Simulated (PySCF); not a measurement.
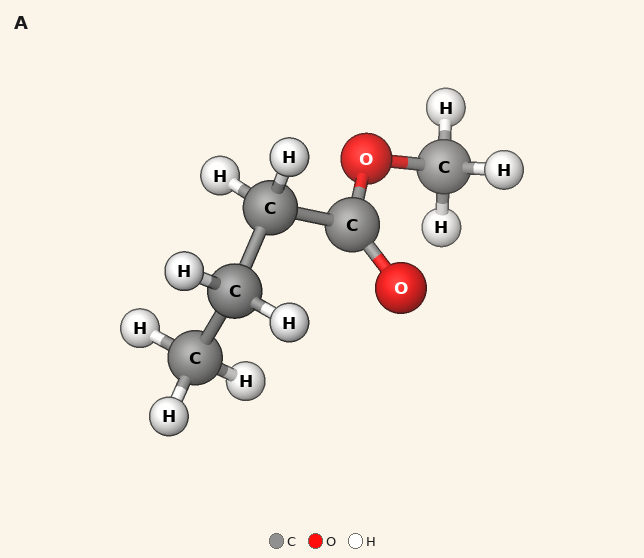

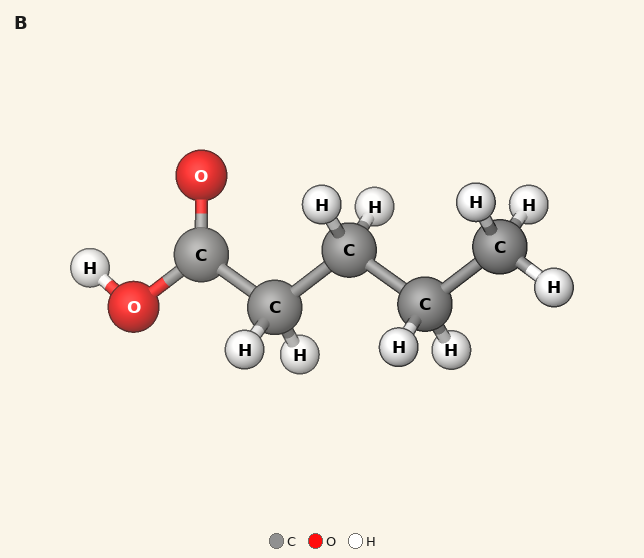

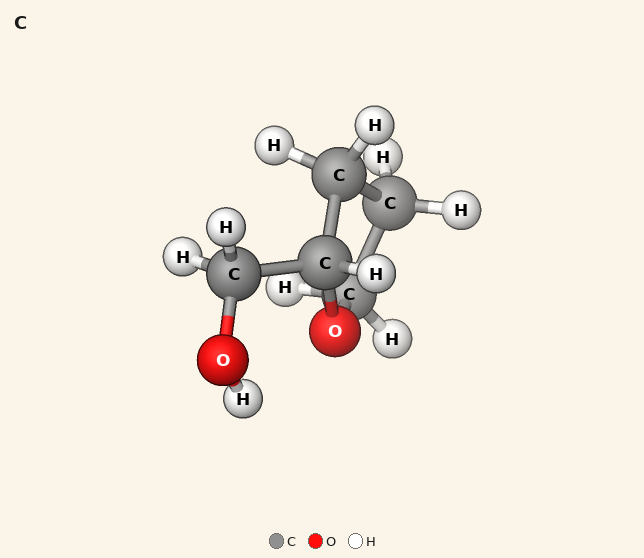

3 stationary structures of one formula. Geometries: PBE0-D3(BJ)/def2-SVP. Electronic energies: PBE0-D3(BJ)/def2-SVP (PySCF 2.14.0), without zero-point energy. No frequency run is at hand to confirm each as a minimum. Each is one conformer, not always the lowest.

Question: How are they related?

Answer: They are constitutional isomers of C5H10O2: A `CCCC(=O)OC`, B `CCCCC(=O)O`, C `OC[C@@H]1CCCO1`.

Question: Rank them by energy, lowest first.

Answer: B is lowest; A lies 0.416 eV above it, C lies 1.170 eV above it.

Run times: 3 timed runs behind this (PBE0-D3(BJ)/def2-SVP geometry optimisation; inputs of 17 atoms) needed 83 s to 2.2 min of wall time each, on one thread (processor not recorded).
